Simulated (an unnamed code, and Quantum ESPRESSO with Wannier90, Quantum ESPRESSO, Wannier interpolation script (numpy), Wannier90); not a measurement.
**Do two codes agree on the Hall response of 2H MoBrI monolayer?**

The same cell of 2H MoBrI monolayer goes through two programs. Which numbers are robust?

Calculated with the unnamed code, and Quantum ESPRESSO with Wannier90; PBE, plane waves, spinors with spin–orbit coupling; Wannier interpolation.

**1. The structure**

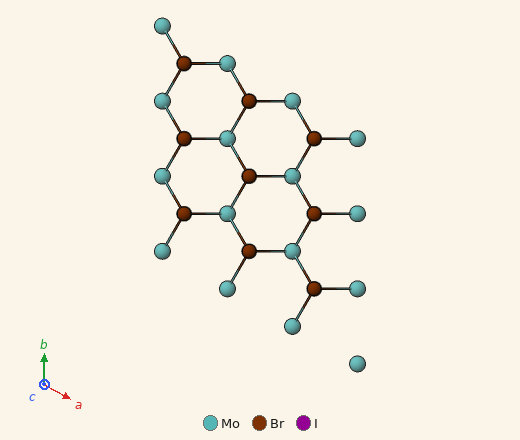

The starting structure, seen from above (molybdenum teal, bromine brown, iodine purple). 3×3×1 cells are drawn. Bonds to atoms that aren't drawn are left out. Some periodic images of atoms are drawn too.

The cell holds 3 atoms: 1 Mo, 1 Br and 1 I. Its edges and angles: a = 3.612 Å, b = 3.612 Å, c = 16.670 Å, α = 90.0°, β = 90.0°, γ = 120.0°. own sheet built from covalent radii, 13 A of vacuum; start for a relaxation. Vacuum lies along c.

 

**2. Coarse relaxation**

The built sheet is only a guess, so atoms and in-plane cell are relaxed first, cheaply: no spin–orbit coupling and a coarse mesh. The height of the cell is held.

Contents of input.yaml:

```yaml
crystal:
  lattice:
    - [3.61179, 0.0, 0.0]
    - [-1.805895, 3.127902, 0.0]
    - [0.0, 0.0, 16.67]
  atoms:
    - { symbol: Mo, position: [0.0, 0.0, 0.50564383], spin: 2.0 }
    - { symbol: Br, position: [0.33333333, 0.66666667, 0.60712744] }
    - { symbol: I, position: [0.33333333, 0.66666667, 0.38722873] }
magnetization:
  spin_polarized: true
kpoints:
  mp_grid: { grid: [6, 6, 1] }
scf:
  occupations: { method: fermi_dirac, width: 0.05 }
  max_iter: 100
hamiltonian:
  xc: pbe
relax:
  adjacent_minimum: "off"
  f_tol: 0.05
  max_steps: 40
  cell: { fix: [c, alpha, beta] }
```

The run is started by

```
$ dft run input.yaml --threads 4 --pin off --max-ram 10240MiB --backend cpu --events-out ev --progress --plain --runs-dir out
```

Numbers of over 12 decimals in the logs are rounded to 6 here.

The program printed:

```text
Engine: dft, aarch64-unknown-linux-gnu
Pseudopotentials: kind: paw
Pseudopotential: Mo, paw, valence charge 14, recommended cutoff 420 eV (normal), Mo.paw
Pseudopotential: Br, paw, valence charge 7, recommended cutoff 420 eV (normal), Br.paw
Pseudopotential: I, paw, valence charge 17, recommended cutoff 420 eV (normal), I.paw
Functional definition: PBE
[...]
cell:  # Å, volume = 201.6418 Å³
    - [3.737293, 0, 0]
    - [-1.868646, 3.236591, 0]
    - [0, 0, 16.67]
  atoms:
    - { symbol: Mo, position: [-3.9918414767594076e-17, -2.4671622953265837e-17, 0.497123] }
    - { symbol: Br, position: [0.333333, 0.666667, 0.604838] }
    - { symbol: I, position: [0.333333, 0.666667, 0.398039] }
[key lines of the parts left out:]
SCF converged after 11 iterations
Magnetization: 1.9993 μB (19.9996 up, 18.0004 down)
Free energy (F): -15251.309616 eV
Fermi energy:    1.926898 eV
P = ⅓ Tr σ = 0.0001 GPa (0.001 kbar)
```

Run time: 18 s. Hardware: 4 threads of Arm Neoverse V2, shared host; peak memory 0.43 GiB.

The steps of the relaxation:

```tsv
step	energy less that of the first step (eV)	largest force component (eV/Å)	pressure (GPa)	volume (Å³)
1	0.0000	0.4932	-0.34	188.33
2	-0.0240	0.4481	0.71	192.30
3	-0.0382	0.1954	0.15	192.81
4	-0.0425	0.1026	0.01	193.93
5	-0.0441	0.0100	0.05	194.30
6	-0.0448	0.0242	0.02	195.68
7	-0.0501	0.1529	-0.02	199.96
8	0.0852	1.4957	0.12	214.23
9	-0.0523	0.1045	-0.03	200.57
10	-0.0504	0.1948	0.06	203.16
11	-0.0536	0.0034	0.00	201.64
12*	-0.0542	0.0034	0.00	201.64
```

Relaxation steps marked * repeat the geometry before them on a plane-wave basis chosen anew for their cell, so energy and pressure can jump there. Relaxation steps 8, 10 were tried and not accepted.

The run keeps the 6 symmetry operations that it works with, so distortions that break them were not tested.

```tsv
cell as run	before	after	change
a (Å)	3.612	3.737	+3.5 %
b (Å)	3.612	3.737	+3.5 %
```

The atoms that moved most (Å, along periodic axes as changes of fractional coordinates times the final cell, across vacuum about the mean position):

```tsv
atom	dx	dy	dz	length
I3	0.000	0.000	0.180	0.180
Mo1	0.000	0.000	-0.142	0.142
Br2	0.000	0.000	-0.038	0.038
```

Final coordinates:

```
Mo Br I
1.0
     3.73729    0.00000    0.00000
    -1.86865    3.23659    0.00000
     0.00000    0.00000   16.67000
Mo Br I
1 1 1
Direct
  0.00000 0.00000 0.49712
  0.33333 0.66667 0.60484
  0.33333 0.66667 0.39804
```

**3. Relaxation**

A finer mesh and a tighter force limit carry the relaxation on; a new start also renews the basis for the changed cell.

input.yaml, the sections that differ from step 2:

```yaml
crystal:
  lattice:
    - [3.7372927933, 0.0, 0.0]
    - [-1.8686463966, 3.2365905003, 0.0]
    - [0.0, 0.0, 16.67]
  atoms:
    - { symbol: Mo, position: [0.0, 0.0, 0.4971225024], spin: 2.0 }
    - { symbol: Br, position: [0.3333333333, 0.6666666667, 0.6048384568] }
    - { symbol: I, position: [0.3333333333, 0.6666666667, 0.3980390408] }
kpoints:
  mp_grid: { grid: [7, 7, 1] }
relax:
  adjacent_minimum: "off"
  f_tol: 0.01
  max_steps: 60
  cell: { fix: [c, alpha, beta] }
# magnetization, scf, hamiltonian: as in step 2
```

The program printed:

```text
[...]
Crystal: 3 atoms, lattice volume = 201.642 Å³
Basis set: ecut = 420 eV, 3943 PW (Γ), exchange–correlation on 50×50×240 points (8 copies of the dense FFT grid, shifted against one another)
Bands: 24, of which v1, the nominal top of the filled ones, is band 19 counted from 1 (18 counted from 0)
Symmetry: 6 space group operations
[...]
--- Relaxed structure (2 steps of the walk, 2 accepted, 1 SCFs on fresh bases) ---
[...]
cell:  # Å, volume = 201.6034 Å³
    - [3.736937, -2.886478243668364e-11, 0]
    - [-1.868469, 3.236282, 0]
    - [0, 0, 16.67]
  atoms:
    - { symbol: Mo, position: [0, -3.700141058533554e-17, 0.497186] }
    - { symbol: Br, position: [0.333333, 0.666667, 0.604904] }
    - { symbol: I, position: [0.333333, 0.666667, 0.397910] }
[key lines of the parts left out:]
SCF converged after 9 iterations
Magnetization: 1.9993 μB (19.9996 up, 18.0004 down)
Free energy (F): -15251.309148 eV
Fermi energy:    1.928302 eV
P = ⅓ Tr σ = -0.0195 GPa (-0.195 kbar)
```

Run time: 5.4 s. Hardware: 4 threads; peak memory 0.45 GiB.

Little changed from the start: no atom moved by 0.005 Å and no cell edge by 0.1 %.

The relaxations use PAW potentials, the runs below norm-conserving ones.

**4. SCF on spinors, the unnamed code**

Without spin–orbit coupling the anomalous Hall conductivity of a collinear magnet vanishes, so the run uses two-component states. It also sets the energy scale for the windows of the Wannier step. With the coupling on, the direction of the moments lowers the symmetry and decides which components may be finite. A path through the zone is solved too, as a test for the model.

Starting order: parallel moments, majority spin along (0.00, 0.00, 1.00).

Contents of input.yaml:

```yaml
crystal:
  lattice:
    - [3.7369371065, 0.0, 0.0]
    - [-1.8684685532, 3.2362824665, 0.0]
    - [0.0, 0.0, 16.67]
  atoms:
    - { symbol: Mo, position: [0.0, 0.0, 0.4971857068], spin: 2.0, spin_axis: [0.0, 0.0, 1.0] }
    - { symbol: Br, position: [0.3333333333, 0.6666666667, 0.6049040479] }
    - { symbol: I, position: [0.3333333333, 0.6666666667, 0.3979102453] }
kpoints:
  mp_grid: { grid: [7, 7, 1] }
  band_path:
    path:
      - [0.0, 0.0, 0.0]
      - [0.5, 0.0, 0.0]
      - [0.3333333333, 0.3333333333, 0.0]
      - [0.0, 0.0, 0.0]
    npoints: 15
scf:
  occupations: { method: fermi_dirac, width: 0.05 }
  n_extra_bands: 10
  max_iter: 120
hamiltonian:
  xc: pbe
  pseudopotentials: { kind: nc_fr }
magnetization:
  noncollinear: true
  spin_orbit: true
basis:
  ecutwfc: 870.0
output:
  write_bands: true
  eigenvalues: true
checkpoint:
  write: ck
```

The program printed:

```text
Warning: basis.ecutwfc = 870 eV is below the records' recommended 1088.45545 eV, and the density's cutoff is lower with it unless basis.ecutrho_ratio is high enough to keep the records' density cutoff: compare with a run at a higher cutoff
[...]
Crystal: 3 atoms, lattice volume = 201.603 Å³
Basis set: ecut = 870 eV, 11667 PW (Γ)
[...]
k-point 0: bands = [... 24 lower, -0.1328, 0.8167, 0.9170, 0.9457, 1.7728, 1.8700, 1.9617, 2.1396, ... 6 higher]
  k-point 1: bands = [... 24 lower, -0.2994, 0.7675, 0.8605, 0.9713, 1.6309, 1.8644, 2.0314, 2.0879, ... 6 higher]
  k-point 2: bands = [... 24 lower, -0.6291, 0.4167, 1.0024, 1.0680, 1.7502, 2.1280, 2.2515, 2.3060, ... 6 higher]
  k-point 11: bands = [... 24 lower, -0.3143, 0.7596, 0.9381, 1.5741, 1.9811, 2.0635, 2.6104, 2.7607, ... 6 higher]
[key lines of the parts left out:]
SCF converged after 16 iterations
Magnetization: |M| = 1.9945 μB,  M = (+0.0000, -0.0000, +1.9945) μB
Free energy (F): -2691.911862 eV
Fermi energy:    1.546538 eV
```

Elapsed: 57 s, on 4 threads; peak memory 1.8 GiB.

Numbers from this step:

* Fermi energy: 1.547 eV
* magnetization: 1.994 μB

The run ends ferromagnetic, in the typed pattern.

The cutoff lies under the one recommended for these potentials, to save time; total energies need not be converged at it.

**5. Topological invariants**

The run restarts from the converged density, follows the filled states over planes of the zone, and reads parities where the symmetry of the state allows it.

input.yaml, the sections that differ from step 4:

```yaml
kpoints:
  mp_grid: { grid: [7, 7, 1] }
checkpoint:
  read: ck
output:
  topological_invariants: true
# crystal, scf, hamiltonian, magnetization, basis: as in step 4
```

The program printed:

```text
[...]
Crystal: 3 atoms, lattice volume = 201.603 Å³
Basis set: ecut = 870 eV, 11667 PW (Γ)
Bands: 38, of which v1, the nominal top of the filled ones, is band 28 counted from 1 (27 counted from 0)
Symmetry: 3 space group operations + 3 with time reversal
[...]
k-points: 12 of 49 (time reversal used)
[...]
the run has no time-reversal symmetry; each plane has a Chern number C
  bands 28 and 29 are separated throughout the plane, as estimated from the states at the SCF's k-points
  smallest direct gap kept (no minimum is searched for): 0.2187 eV, known to 1.1e-3 eV, at k = (0.6681, 0.6681, 0.0000) in reciprocal vectors
  plane       C
  k3 = 0      0
[key lines of the parts left out:]
Converged-ψ floor refinement (derivative, response, wavefunction or occupation consumer): ⟨swp⟩=8.3  Hψ=2064  notcnv=0
SCF converged after 3 iterations
Magnetization: |M| = 1.9945 μB,  M = (+0.0000, -0.0000, +1.9945) μB
Free energy (F): -2691.911862 eV
Fermi energy:    1.546522 eV
```

Elapsed: 53 s, on 4 threads; peak memory 1.9 GiB.

Planes of the zone:

```tsv
normal	place	result
b3	centre	Chern number 0
```

All planes carry Chern number 0, so the filled bands give no quantised Hall current. But these bands overlap the next ones in energy by 0.03 eV, so the system conducts: the index belongs to the lowest 28 bands, and no quantised response follows.

**6. Overlaps and projections**

Hall sums need up to millions of k-points, far too many to solve directly. Wannier functions carry the Hamiltonian from a coarse mesh to any point. States in the frozen window are kept exactly on the mesh, and the wide outer window gives the s and p orbitals states to project on.

Trial orbitals: Mo 5s, Mo 4d, Br 4s, Br 4p, I 5s and I 5p (28 spinor functions). The windows are counted from the Fermi energy of the run before: outer to 10.0 eV above it, frozen to 1.7 eV.

input.yaml, the sections that differ from step 5:

```yaml
checkpoint:
  read: ck
  post_process_only: true
output:
  wannier:
    kmesh: [4, 4, 1]
    projections:
      - { species: Mo, l: s, shell: 5 }
      - { species: Mo, l: d, shell: 4 }
      - { species: Br, l: s, shell: 4 }
      - { species: Br, l: p, shell: 4 }
      - { species: I, l: s, shell: 5 }
      - { species: I, l: p, shell: 5 }
    seedname: w
    disentanglement:
      window: [-15.15, 11.55]
      frozen_window: [-15.15, 3.25]
      conv_tol: 1.0e-07
      mix: 0.5
    minimise: true
    conv_tol: 1.0e-05
    max_iter: 1500
    write_tb: true
    ahc: { kmesh: [16, 16, 1], sigma_tolerance_s_per_cm: 50.0 }
# crystal, kpoints, scf, hamiltonian, magnetization, basis: as in step 5
```

The program printed:

```text
[...]
Crystal: 3 atoms, lattice volume = 201.603 Å³
Basis set: ecut = 870 eV, 11667 PW (Γ)
Bands: 38, of which v1, the nominal top of the filled ones, is band 28 counted from 1 (27 counted from 0)
Symmetry: 3 space group operations + 3 with time reversal
[...]
k-points: 12 of 49 (time reversal used)
Projection manifold: j_resolved (fully-relativistic pseudo-atomic orbitals)
[...]
WARN: <dir> 240 periodic images of 240 elements of H(R) lie 4.88e-4 to 1.95e-3 Å beyond their element's nearest image, near the 9.77e-4 Å window within which an element is shared among its images; whether they share it moves the interpolated H(k) by 8.0e-2 eV (Frobenius norm, root mean square over the Brillouin zone); at the model's own mesh points H(k) does not change
WARN: <dir> no σ is stated at 1 of the 1 levels, the first of them 1.546538 eV: `reason` in the file says why, and [fermi.scan] is what the scan of the model gave there
[key lines of the parts left out:]
Magnetization: |M| = 1.9945 μB,  M = (+0.0000, -0.0000, +1.9945) μB
Free energy (F): -2691.911862 eV
Fermi energy:    1.546538 eV
```

It took 83 s on 4 threads; peak memory 2.1 GiB.

Numbers from this step:

- gauge-invariant spread: 37.06 Å²
- total spread: 43.77 Å²
- line searches of the spread: 71
- subspace iterations: 147
- mean miss of frozen states between mesh points: 0.007662 eV

The run warns that some states missed the solver's threshold; the test on the path below shows whether that reached the model.

**7. Sums over the zone**

Now the model is summed over the zone. Several meshes show the convergence; the finer ones use the symmetry of the state to skip equivalent points.

A script picks the subspace from the projections, lowers the spread by a short descent, and takes spin and orbital operators from the orthonormalised projections. Pairs of states closer than 0.02 eV are damped in the spin and orbital sums (the key broadening serves the optics alone). Meshes are rounded to multiples of the Wannier mesh, and the results are averaged over the point group, which imposes its zeros and equalities. The tops of the windows are set anew from the energies on the Wannier mesh. The cell holds 16.7 Å along the normal, vacuum included. Logs give S/cm of that cell; tables and results give the sheet's conductance, and components with a current or field along the normal have no meaning. The axis is that of the majority spin, which the programs print as a positive magnetization.

Contents of berry.in:

```
seed = w
model = projections
fermi_energy = 1.54654
temperature = 100
threads = 4
electrons = 20
moments = 0.000 -0.000 1.354  0.000 -0.000 0.104  -0.000 0.000 0.003
meshes = 52 52 1  108 108 1  160 160 1
reduce_mesh = true
outer_window = -15.15 11.38
frozen_window = -15.15 3.50
subspace_iterations = 15
spread_steps = 150
start = atomic
broadening = 0.1
plane = -0.5 -0.5 -0.0  1 0 0  0 1 0
plane_points = 61
node_window = 0.2
node_mesh = 14
tight_binding_limit = true
bands_file = bands.tsv
path = 0 0 0  0.5 0 -0  0.33333333 0.33333333 -0  0 0 0
check_window = 1.5
```

The run is started by

```
$ python berry.py berry.in
```

The program printed:

```text
Wannier interpolation of Berry-phase quantities

 bands 64, functions 28, k-points 16 (4 4 1), neighbours 8
 states in the outer window: 51 to 55; frozen: 26 to 27
 subspace: Omega_I = 37.7697 A^2 after 15 iterations; least singular value of the projections 3.45e-01; spread descent 150 steps; share on the trial orbitals 0.9747
 total spread 44.7749 A^2
   n      centre (A)                     spread (A^2)
   1   -0.0006    0.0028    9.0488     3.2366
   2    0.0001    0.0065    9.0675     3.0097
   3   -0.0030    0.0057    8.1907     1.6308
   4   -0.0001   -0.1055    8.2077     1.8817
   5    0.0002   -0.0038    8.2559     1.5054
   6    0.0005   -0.0078    8.2512     1.6765
[...]
sums are averaged over 6 operations of the point group (3 with time reversal)
 Fermi level of the model for 20 electrons at 100 K: 1.6164 eV (+70 meV from the typed one)

 bands on the path within 1.5 eV of the Fermi level: miss against the run's own, r.m.s. 38.2 meV, largest 140 meV (778 levels)
 model ready after 2 s

 anomalous Hall conductivity at the Fermi level (S/cm)
   mesh            T = 0: yz          zx          xy    |  T: yz          zx          xy       seconds   points summed
   52   52    1          0.0         0.0        -2.7  |         0.0         0.0        -2.7       0.9      2704
  108  108    1          0.0         0.0        -1.7  |         0.0         0.0        -2.1       0.7      2176
  160  160    1          0.0         0.0        -1.8  |         0.0         0.0        -2.1       1.4      4592
 mesh 52 52 1: spin Hall z:xy x:yz y:zx      -0.8       1.8       0.7; orbital     164.2     -82.3     165.6; Nernst   0.000   0.000   0.000
 mesh 108 108 1: spin Hall z:xy x:yz y:zx      -0.5       1.8       0.7; orbital     164.3     -82.3     165.5; Nernst   0.000   0.000   0.005
 mesh 160 160 1: spin Hall z:xy x:yz y:zx      -0.5       1.8       0.7; orbital     164.3     -82.3     165.6; Nernst   0.000   0.000   0.005
 without the off-diagonal position elements, mesh 108 108 1, at T:         0.0         0.0        -1.5
 largest part removed by the averaging on the shifted mesh 52 52 1 (noise of model and mesh): ahc 0, shc 0, ohc 7

 at the Fermi level, T = 100 K: states below 20.000, density of states 0.778 /eV a cell
 anomalous Nernst conductivity yz zx xy (A/(m K)):     0.000     0.000     0.005
 plasma energies xx yy zz (eV):    0.235    0.235    0.000
 spin moment of the model (muB):    0.000    0.000    1.992
 orbital moment about the atoms (muB):   0.0000   0.0000  -0.0035
 spin Hall conductivity ((hbar/e) S/cm); rows current, columns field
   x         5.1        0.0        0.0
             0.0       -5.1        1.8
             0.0       -0.7        0.0
   y         0.0       -5.1       -1.8
            -5.1        0.0        0.0
             0.7        0.0        0.0
   z         0.0       -0.5        0.0
             0.5        0.0        0.0
             0.0        0.0        0.0
 orbital (atom-centred) Hall conductivity ((hbar/e) S/cm); rows current, columns field
   x       137.1        0.0        0.0
             0.0     -137.1      -82.3
             0.0     -165.6        0.0
   y         0.0     -137.1       82.3
          -137.1        0.0        0.0
           165.6        0.0        0.0
   z         0.0      164.3        0.0
          -164.3        0.0        0.0
             0.0        0.0        0.0
 Berry curvature dipole D_ab:   0.0000  -0.0001   0.0000   0.0001   0.0000   0.0000   0.0000   0.0000   0.0000

[...]
curvature map on 61 x 61 points: largest |Omega| x y z (A^2)        2.2        2.0       40.8

 touching points of neighbouring bands within 0.2 eV: 0 found (0 s; the search isn't exhaustive)
    k (fractional)              lower band  E-EF (eV)  Chern number

 done after 7 s
```

The job ended after 7.6 s (4 threads; peak memory 0.13 GiB; 18 s of CPU time).

Counting electrons on the dense mesh moves the Fermi energy by +70 meV from the typed one; the mesh and smearing of the self-consistent run and the miss of the model all enter. All sums of the script use the moved value.

The model follows the run's bands within 1.5 eV of the Fermi energy to 38 meV r.m.s. and 140 meV at worst, inside the 50 and 400 meV that were set as limits.

On the meshes from coarse to fine the Hall conductance at 100 K reads -0.012, -0.009 and -0.009 e²/h. The value is small.

On the meshes from coarse to fine the spin Hall component z:xy at 100 K reads -0.003, -0.002 and -0.002 (hbar/e) e²/h. The value is small.

T = 100 K, mesh [160, 160, 1]. Table of anomalous Hall conductivity, xy by shift of the Fermi energy, zero at the neutral filling:

```tsv
shift of the Fermi energy (eV)	anomalous Hall conductivity, xy (e²/h)
-1.4	0.003
-1.2	-0.0770
-1.0	-0.076
-0.8	-0.646
-0.6	-0.692
-0.4	-0.467
-0.2	0.034
0.0	-0.00900
0.2	-0.837
0.4	-0.454
0.6	-0.194
0.8	1.69
1.0	2.06
1.2	0.224
1.4	0.827
```

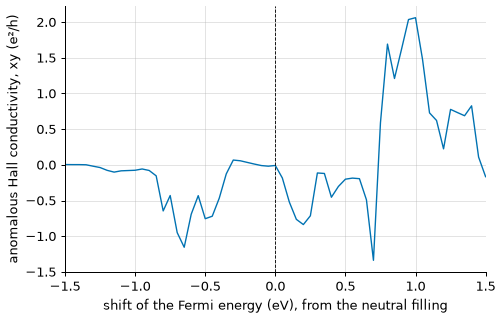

Anomalous Hall conductivity, xy, plotted against shift of the Fermi energy.

T = 100 K, mesh [160, 160, 1]. Table of spin Hall conductivity, z:xy by shift of the Fermi energy, zero at the neutral filling:

```tsv
shift of the Fermi energy (eV)	spin Hall conductivity, z:xy ((hbar/e) e²/h)
-1.50	0.008
-1.25	-0.01
-1.00	-0.03
-0.75	0.045
-0.50	0.225
-0.25	-0.043
0.00	-0.00200
0.25	0.522
0.50	0.344
0.75	-0.396
1.00	0.917
1.25	0.382
1.50	-0.083
```

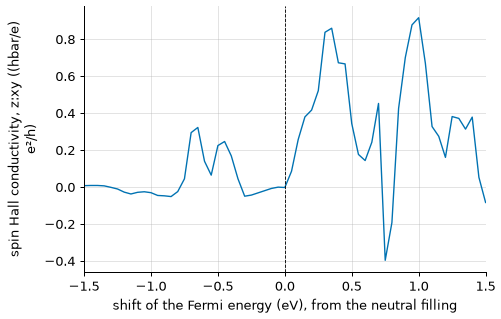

Spin Hall conductivity, z:xy against shift of the Fermi energy.

(Part 1 of 2 ends here.)

[Logs and program files are shortened in this print: banners, set-up blocks, solver, clock and traceback lines can be left out without a mark of their own.]

[Logs are printed without paths, hosts, clocks, repeated set-up lines and the standing remarks that a program may print on its own settings, such as how far it seeks lower states.]

[Hosts, paths, dates, database ids (printed as entryN), source tags and the programs' standing remarks are cut or masked in the printed files.]

[Where a cell is said to come from a database of computed structures, the database is the Materials Project.]

[Lattice constants of own cells that a recipe calls measured were typed without a cited source.]

[This study's Quantum ESPRESSO runs used version 7.5.]
